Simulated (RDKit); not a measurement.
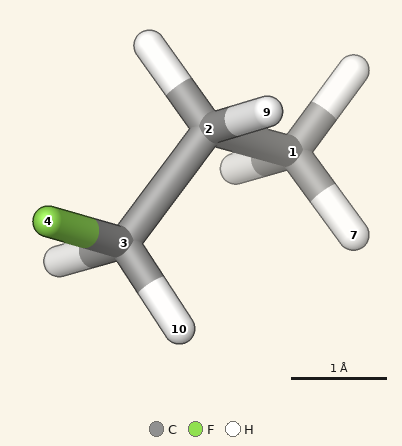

Figure 1. The input geometry (stick view, seen at a tilt; atoms are numbered from 1 in the order of the input).

## Geometry relaxation, with input and output: C3H7F

The run: geometry relaxation of C3H7F, SMILES CCCF. Method and program: UFF (RDKit 2026.09.1).

The geometry comes from this level: GFN2-xTB.

The input (job.py)
```python
# UFF minimise with RDKit
import json
import numpy as np
from rdkit import Chem
from rdkit.Chem import AllChem

mol = Chem.MolFromMolFile("mol.sdf", removeHs=False)
symbols = [a.GetSymbol() for a in mol.GetAtoms()]
start = mol.GetConformer().GetPositions().copy()

ff = AllChem.UFFGetMoleculeForceField(mol)
e0 = ff.CalcEnergy()
print(f"start   E = {e0:.5f} kcal/mol")
path, flag, n = [], 1, 0
while flag and n < 2000:
    flag = ff.Minimize(maxIts=20, forceTol=0.0001)
    n += 20
    path.append((n, ff.CalcEnergy(), mol.GetConformer().GetPositions().tolist()))
    print(f"{n:5d}   E = {path[-1][1]:.5f} kcal/mol")
print("converged" if flag == 0 else "iteration limit reached")
final = mol.GetConformer().GetPositions()
for a, p in zip(symbols, final):
    print(f"{a:<2} {p[0]:11.5f} {p[1]:11.5f} {p[2]:11.5f}")
print(f"energy gained {e0 - path[-1][1]:.4f} kcal/mol")
json.dump(dict(symbols=symbols, start=start.tolist(), start_energy=e0, energy=path[-1][1], final=final.tolist(), path=path, success=flag == 0), open("results.json", "w"))
```

File mol.sdf
```

     RDKit          3D

 11 10  0  0  0  0  0  0  0  0999 V2000
   -0.9369    0.8975   -0.1684 C   0  0  0  0  0  0  0  0  0  0  0  0
   -0.0717   -0.0919    0.6013 C   0  0  0  0  0  0  0  0  0  0  0  0
    0.9334   -0.7671   -0.3205 C   0  0  0  0  0  0  0  0  0  0  0  0
    1.7134   -1.6528    0.3852 F   0  0  0  0  0  0  0  0  0  0  0  0
   -1.4900    0.3905   -0.9558 H   0  0  0  0  0  0  0  0  0  0  0  0
   -1.6487    1.3732    0.5005 H   0  0  0  0  0  0  0  0  0  0  0  0
   -0.3227    1.6708   -0.6238 H   0  0  0  0  0  0  0  0  0  0  0  0
   -0.6973   -0.8583    1.0623 H   0  0  0  0  0  0  0  0  0  0  0  0
    0.4701    0.4230    1.3971 H   0  0  0  0  0  0  0  0  0  0  0  0
    1.6158   -0.0393   -0.7724 H   0  0  0  0  0  0  0  0  0  0  0  0
    0.4346   -1.3456   -1.1056 H   0  0  0  0  0  0  0  0  0  0  0  0
  2  1  1  0
  3  2  1  0
  4  3  1  0
  5  1  1  0
  6  1  1  0
  7  1  1  0
  8  2  1  0
  9  2  1  0
 10  3  1  0
 11  3  1  0
M  END
$$$$
```

Machine: 1 thread of Arm Neoverse V1, 24 GiB of memory available, shared host.

Launched with:
```bash
python job.py
```

Output
```
start   E = 2.45545 kcal/mol
   20   E = 1.07713 kcal/mol
   40   E = 1.07494 kcal/mol
   60   E = 1.07493 kcal/mol
   80   E = 1.07493 kcal/mol
converged
C     -0.93328     0.89370    -0.17156
C     -0.06403    -0.09648     0.59774
C      0.94616    -0.77777    -0.32154
F      1.71396    -1.66567     0.40935
H     -1.50111     0.36968    -0.96975
H     -1.65588     1.37142     0.52312
H     -0.30318     1.68610    -0.62895
H     -0.71432    -0.86706     1.06539
H      0.47776     0.44291     1.40452
H      1.61519    -0.02102    -0.78403
H      0.41873    -1.33581    -1.12439
energy gained 1.3805 kcal/mol
```

Trajectory as extended XYZ (Å, eV, eV/Å), 4 frames, from step=20 to step=80
```
11
Properties=species:S:1:pos:R:3 step=20 energy=0.04671
C    -0.9340    0.8939   -0.1710
C    -0.0637   -0.0964    0.5978
C     0.9466   -0.7777   -0.3221
F     1.7140   -1.6653    0.4103
H    -1.5003    0.3700   -0.9701
H    -1.6565    1.3714    0.5247
H    -0.3028    1.6855   -0.6289
H    -0.7155   -0.8676    1.0643
H     0.4782    0.4443    1.4042
H     1.6152   -0.0214   -0.7845
H     0.4187   -1.3368   -1.1249
11
Properties=species:S:1:pos:R:3 step=40 energy=0.04661
C    -0.9333    0.8938   -0.1716
C    -0.0640   -0.0965    0.5977
C     0.9462   -0.7778   -0.3216
F     1.7140   -1.6656    0.4094
H    -1.5012    0.3698   -0.9698
H    -1.6560    1.3714    0.5232
H    -0.3033    1.6863   -0.6289
H    -0.7143   -0.8671    1.0654
H     0.4778    0.4429    1.4045
H     1.6153   -0.0211   -0.7841
H     0.4188   -1.3360   -1.1243
11
Properties=species:S:1:pos:R:3 step=60 energy=0.04661
C    -0.9333    0.8937   -0.1716
C    -0.0640   -0.0965    0.5977
C     0.9462   -0.7778   -0.3215
F     1.7140   -1.6657    0.4093
H    -1.5011    0.3697   -0.9698
H    -1.6559    1.3714    0.5231
H    -0.3032    1.6861   -0.6289
H    -0.7143   -0.8670    1.0654
H     0.4778    0.4429    1.4045
H     1.6152   -0.0210   -0.7840
H     0.4187   -1.3358   -1.1244
11
Properties=species:S:1:pos:R:3 step=80 energy=0.04661
C    -0.9333    0.8937   -0.1716
C    -0.0640   -0.0965    0.5977
C     0.9462   -0.7778   -0.3215
F     1.7140   -1.6657    0.4093
H    -1.5011    0.3697   -0.9698
H    -1.6559    1.3714    0.5231
H    -0.3032    1.6861   -0.6290
H    -0.7143   -0.8671    1.0654
H     0.4778    0.4429    1.4045
H     1.6152   -0.0210   -0.7840
H     0.4187   -1.3358   -1.1244
```

Summary

- outcome: converged
- total energy: 0.001713 hartree
- peak memory: 0.073 GiB

The RDKit run behind this (11 atoms in its input) took 0.2 s (wall time) on one thread of Arm Neoverse V1. The machine was shared with other jobs, which can slow a run.
